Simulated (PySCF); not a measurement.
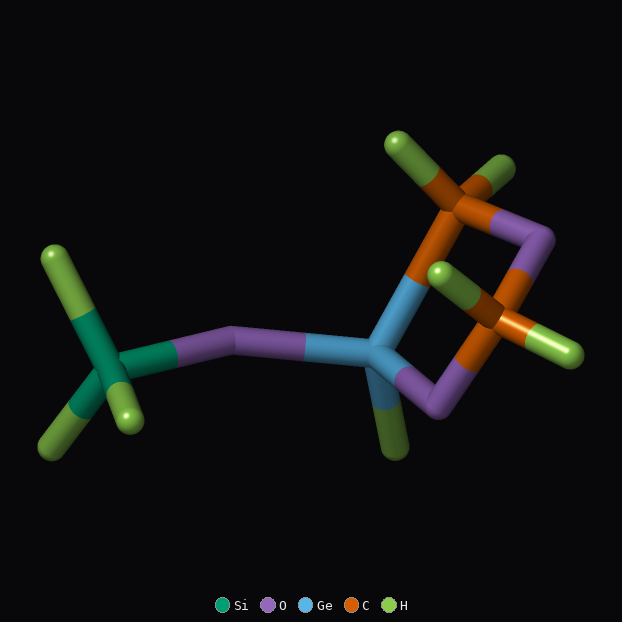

Computed geometry: GFN2-xTB optimisation. No frequency run is at hand to confirm it as a minimum. Level of theory: PBE0/def2-SVPD, gas phase (PySCF 2.14.0). Excitations: vertical, linear response.

### Give the HOMO–LUMO gap at this level.

7.63 eV.

### What is the mean static polarisability?

86.2 bohr³.

### What is the HOMO energy (Kohn–Sham orbital)?

−7.76 eV.

### Estimate the lowest vertical singlet excitation.

6.60 eV.

The geometry is semi-empirical. Around Ge, Si such bond lengths and angles can be off by a tenth of an ångström or more and by several degrees, and values that hang on the shape move with them.

The TDDFT PBE0/def2-SVPD run behind this (15 atoms in its input) took 91 s of wall time on one thread of Arm Neoverse N1, with a peak memory of 0.89 GiB. The host was shared, so the time is rough.
